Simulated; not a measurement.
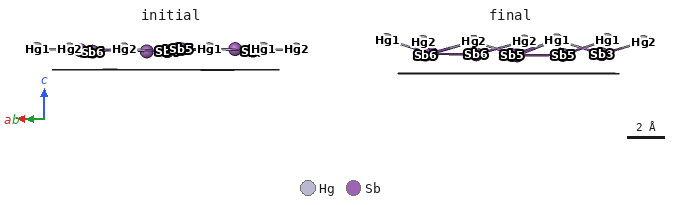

The structure of a free-standing layer of HgSb$_{2}$ (a generated structure, set up in P1) (coarse preliminary run) before (left) and after (right) a relaxation, at one scale.

Style: ball-and-stick. Shown: the cell of the calculation, outlined in the plane, without the vacuum, from a free direction.

These are results of DFT PBE, scalar-relativistic, plane waves, PAW, not measurements. Settings: plane-wave cutoff 420 eV; k-point mesh 2 × 4 × 1; occupations gaussian; smearing width 0.2 eV; no spin polarisation; cell and atoms relaxed; force threshold 0.025 eV/Å; at most 60 steps.

**Describe what moved and what it gained.**

The run was cut off at its time limit before the relaxation converged, so the last structure is only a point on the way. The energy falls by 430 meV per atom in 5 geometry steps. Largest force component: 0.41 eV/Å at the start, 0.37 eV/Å at the end. Sb5 moves most relative to the cell and the layer's centre: 0.85 Å at 68° to the normal (−c side). By element the largest moves are Sb 0.85 Å, Hg 0.65 Å. In the plane the drawn cell goes a 11.153 → 11.086 Å (−0.6 %), b 5.601 → 5.351 Å (−4.5 %). Near-neighbour distances that change, for instance: Sb4–Sb5 3.861 → 2.765 Å, Sb3–Sb6 3.777 → 2.815 Å, Sb3–Sb6 (another image) 3.824 → 3.196 Å, Hg2–Sb6 2.801 → 3.121 Å. New bonds form, among them: Sb4–Sb5 (3.86 → 2.76 Å). Bond angles that change, for instance: Sb5–Hg1–Sb5 177.4° → 121.4°, Hg1–Sb5–Hg1 177.4° → 121.4°, Sb6–Hg2–Sb6 167.8° → 117.3°. Cost: 6.4 min on 1 thread of Arm Neoverse V1 (shared host), peak memory 1.3 GiB.
